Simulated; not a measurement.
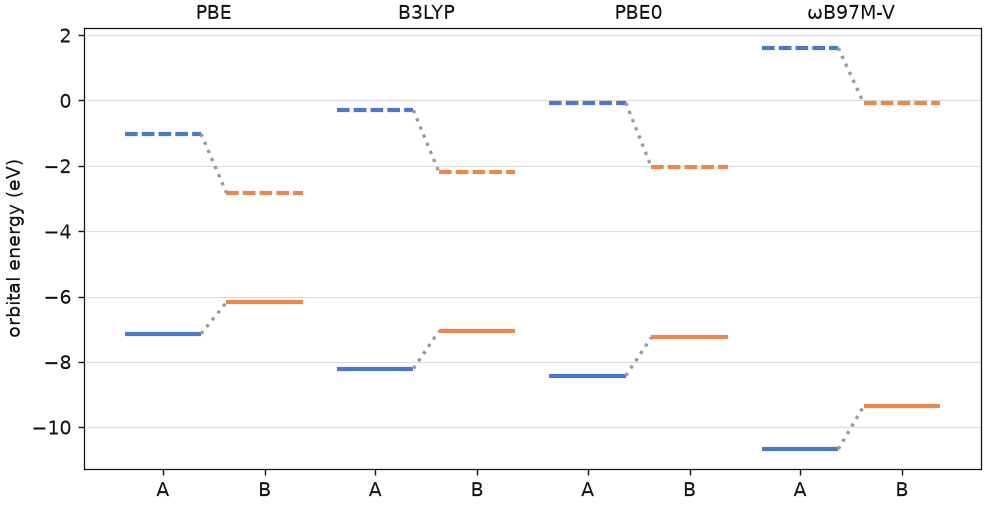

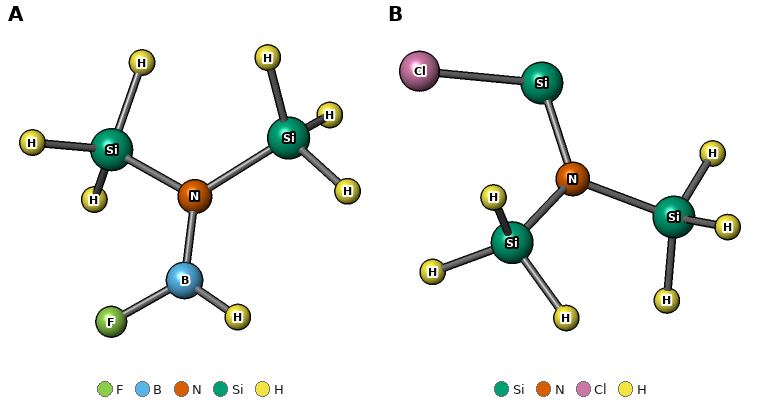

One change: A, BSi₂NH₇F (SMILES FBN([SiH3])[SiH3]), becomes B, Si₃NH₆Cl (SMILES [SiH3]N([SiH3])[Si]Cl). BHF (bound through B) on N is replaced by SiCl (bound through Si). HOMO (solid) and LUMO (dashed) computed in def2-TZVPP at PBE0-D4/def2-TZVP geometries, both minima by their frequencies, gas phase. Empty levels above zero depend strongly on the basis.

**What does the change do to HOMO and LUMO?**

PBE: the HOMO rises by 0.97 eV, the LUMO falls by 1.81 eV, and the separation goes from 6.12 to 3.35 eV. B3LYP: the HOMO rises by 1.15 eV, the LUMO falls by 1.90 eV, and the separation goes from 7.91 to 4.87 eV. PBE0: the HOMO rises by 1.17 eV, the LUMO falls by 1.97 eV, and the separation goes from 8.36 to 5.22 eV. ωB97M-V: the HOMO rises by 1.32 eV, the LUMO falls by 1.70 eV, and the separation goes from 12.29 to 9.27 eV.

**Do the functionals agree on the effect?**

They agree on the direction for both levels; the HOMO shift lies between 0.97 and 1.32 eV and the LUMO shift between −1.97 and −1.70 eV, while the separations themselves differ by up to 6.2 eV between functionals.

Note: one conformer of each flexible molecule.
